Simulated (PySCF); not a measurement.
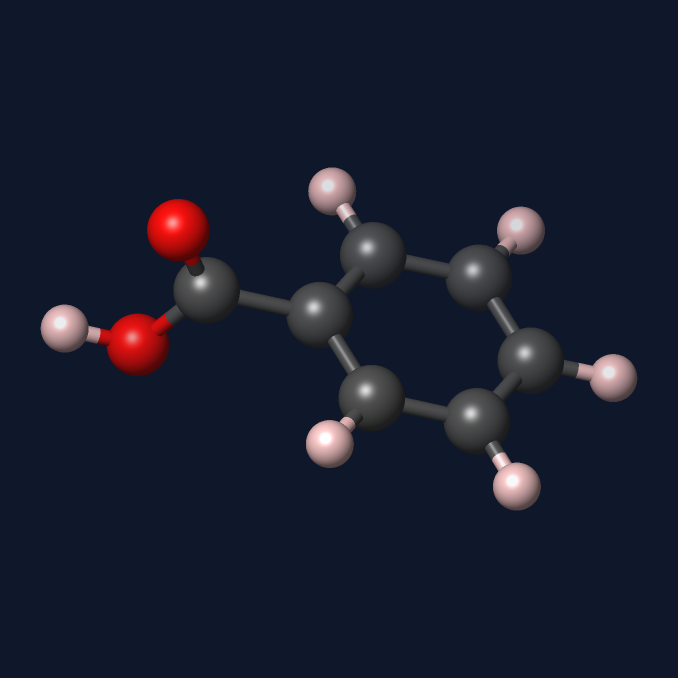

The picture shows a molecular structure as a ball-and-stick model. Colours: oxygen red, carbon dark grey, hydrogen pink.

Geometry: an image of a reaction path computed with GFN2-xTB, not a minimum.

Identify the structure.

It has 15 atoms: 7 carbon, 6 hydrogen and 2 oxygen (C7H6O2). SMILES: `O=C(O)c1ccccc1`. Independent rings (smallest set): 1 of 6 members, 1 of them aromatic. Among its groups: carboxylic acid. Coordination: 7 C trigonal planar; 1 O bent.

Timing: the PBE0/pcSseg-1 NMR shielding run behind this (15 atoms in its input) took 36 s of wall time on one thread of Arm Neoverse N1, with a peak memory of 0.81 GiB. The host was shared with other jobs, which can slow a run.
